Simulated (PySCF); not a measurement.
# C2H10GeO2Si2: NMR shielding calculation

System: C2H10GeO2Si2, SMILES COC(=O)[SiH2][SiH2][GeH3].
Method: GIAO mPW1PW91/pcSseg-1 NMR shielding, non-relativistic, IEF-PCM dimethylsulfoxide (PySCF 2.14.0).

The geometry comes from this level: GFN2-xTB. Figures and captions count atoms from 1; the log counts them from 0 in places.

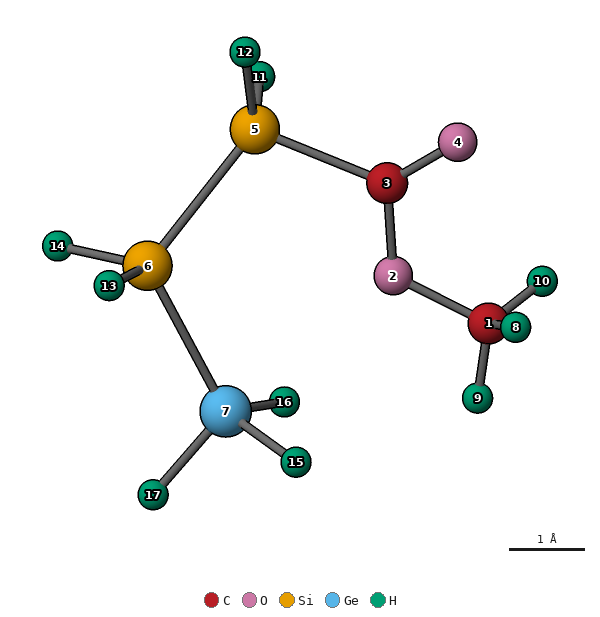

Fig. 1: The structure (ball-and-stick view, seen at a tilt; atoms are numbered from 1 in the order of the input). Sticks mark near contacts.

### The input
```
{"job": {"xc": "mPW1PW91", "basis": "pcSseg-1", "solvent": "dimethylsulfoxide", "kind": "nmr", "pop": true}, "charge": 0, "multiplicity": 1}
C      1.945287     1.304488     0.662700
O      0.981800     0.292971     0.391651
C      1.443875    -0.887093    -0.063903
O      2.612793    -1.090097    -0.270346
Si     0.005032    -2.136649    -0.288885
Si    -1.857762    -0.867410    -0.826798
Ge    -1.739943     1.283943     0.089784
H      2.544524     1.497638    -0.229135
H      1.385844     2.189806     0.952106
H      2.605435     0.982325     1.470064
H     -0.076505    -2.819426     1.009824
H      0.496307    -3.125195    -1.250352
H     -2.027699    -0.741168    -2.282083
H     -3.088135    -1.522521    -0.362767
H     -0.834351     2.252465    -0.612370
H     -1.344760     1.378004     1.532509
H     -3.058740     2.019949     0.068092
```

The first line tells a small driver script what to run in PySCF; the rest is the geometry in Å.

Launch command:
```bash
OMP_NUM_THREADS=1 python <driver script> task.json out
```

### The program's output
```
coarse grid: 65680 points
cycle   1  E = -2888.3812847485  dE =  8.221e-03  |g| = 1.152e+00  |ddm| = 3.753e+00
cycle   2  E = -2888.0989155378  dE =  2.824e-01  |g| = 1.648e+00  |ddm| = 1.510e+00
cycle   3  E = -2888.5152473013  dE = -4.163e-01  |g| = 3.547e-01  |ddm| = 1.131e+00
cycle   4  E = -2888.5350965731  dE = -1.985e-02  |g| = 1.078e-01  |ddm| = 2.418e-01
cycle   5  E = -2888.5366959899  dE = -1.599e-03  |g| = 3.712e-02  |ddm| = 7.544e-02
cycle   6  E = -2888.5369096892  dE = -2.137e-04  |g| = 6.637e-03  |ddm| = 2.286e-02
cycle   7  E = -2888.5369153757  dE = -5.686e-06  |g| = 1.037e-03  |ddm| = 5.473e-03
final grid: 135448 points
cycle   8  E = -2888.5369251528  dE =  8.003e-08  |g| = 1.476e-03  |ddm| = 2.675e-03
cycle   9  E = -2888.5369244217  dE =  7.311e-07  |g| = 2.591e-03  |ddm| = 2.517e-03
cycle  10  E = -2888.5369255113  dE = -1.090e-06  |g| = 3.218e-04  |ddm| = 1.527e-03
cycle  11  E = -2888.5369255313  dE = -2.001e-08  |g| = 4.536e-05  |ddm| = 2.626e-04
cycle  12  E = -2888.5369255316  dE = -3.065e-10  |g| = 1.105e-05  |ddm| = 3.762e-05
```

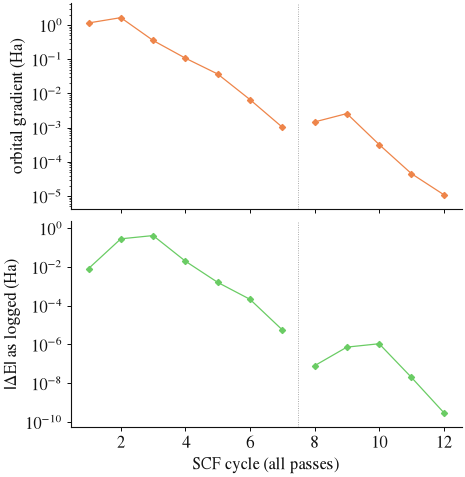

Fig. 2: Convergence of the self-consistent field: orbital gradient and size of the energy change against the SCF cycle. The dotted line marks the change from a coarse to the final integration grid. The first 7 cycles use a coarse grid, the final grid takes over at cycle 8, and the field converges after 12 cycles in all.

```
converged SCF energy = -2888.5369255316

GIAO shielding tensors (ppm)
atom      isotropic    diamagn.    paramagn.     s11        s22        s33       span
  0 C      134.390     244.481    -110.091    100.760    125.462    176.948     76.187
  1 O       92.850     405.657    -312.807   -123.048    186.585    215.012    338.060
  2 C       -5.646     253.501    -259.147   -106.174     17.318     71.918    178.091
  3 O     -164.625     402.901    -567.526   -527.045   -251.361    284.531    811.576
  4 Si     426.763     880.117    -453.354    375.605    444.292    460.392     84.787
  5 Si     463.533     880.619    -417.086    445.193    462.568    482.838     37.645
  6 Ge    1668.645    2758.724   -1090.079   1640.826   1660.687   1704.421     63.595
  7 H       27.721      29.661      -1.940     24.321     25.027     33.816      9.496
  8 H       27.681      30.311      -2.630     22.732     28.235     32.076      9.344
  9 H       27.925      28.759      -0.834     23.877     25.253     34.644     10.766
 10 H       27.380      28.452      -1.072     24.850     25.018     32.272      7.422
 11 H       27.653      28.169      -0.516     23.673     25.731     33.555      9.882
 12 H       28.094      28.743      -0.649     24.122     25.635     34.526     10.404
 13 H       28.219      28.466      -0.246     23.989     25.830     34.839     10.849
 14 H       28.505      31.895      -3.390     21.604     24.431     39.479     17.875
 15 H       28.392      31.683      -3.291     21.682     24.190     39.306     17.624
 16 H       28.520      29.775      -1.256     21.620     22.561     41.378     19.759
```

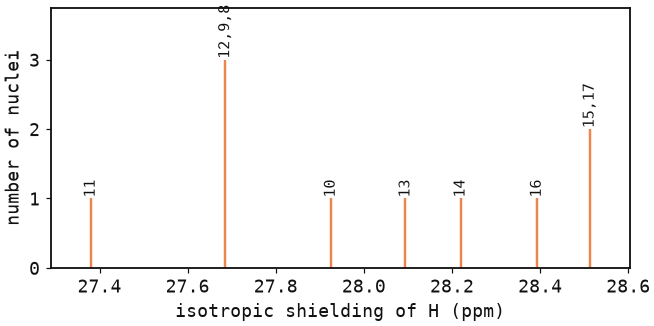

Fig. 3: Isotropic shieldings of the hydrogen nuclei in this fixed geometry, labelled by atom number; shielding grows to the right, so chemical shift grows to the left. The least shielded is H11 (27.4 ppm), the most shielded H17 (28.5 ppm).

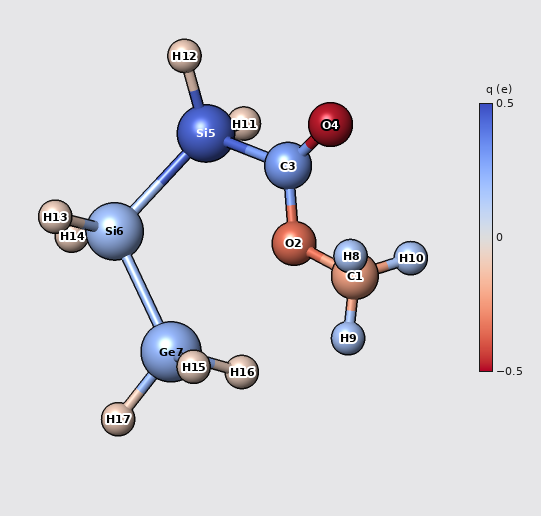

Fig. 4: IAO charges, as the colour of each atom (ball-and-stick view, seen at a tilt; atoms are numbered from 1 in the order of the input). By element: C −0.22 to +0.29, O −0.48 to −0.34, Si +0.18 to +0.44, Ge +0.22 and H −0.09 to +0.17 e.

### Key numbers

| quantity | value |
| --- | --- |
| outcome | converged |
| total energy | −2888.536926 hartree |
| HOMO | −7.83 eV |
| LUMO | −0.78 eV |
| dipole moment | 1.50 D |
| isotropic shielding, C | −5.6 to 134.4 ppm |
| isotropic shielding, O | −164.6 to 92.8 ppm |
| isotropic shielding, Si | 426.8 to 463.5 ppm |
| isotropic shielding, Ge | 1668.6 ppm |
| isotropic shielding, H | 27.4 to 28.5 ppm |
| hardware | 1 CPU thread, shared host |
| wall time | 51 s |
| peak memory | 1.1 GiB |

Spin–orbit coupling is left out, which matters for the heavy atoms.

Hardware: one thread of AMD EPYC 7R43. The machine was shared with other jobs.
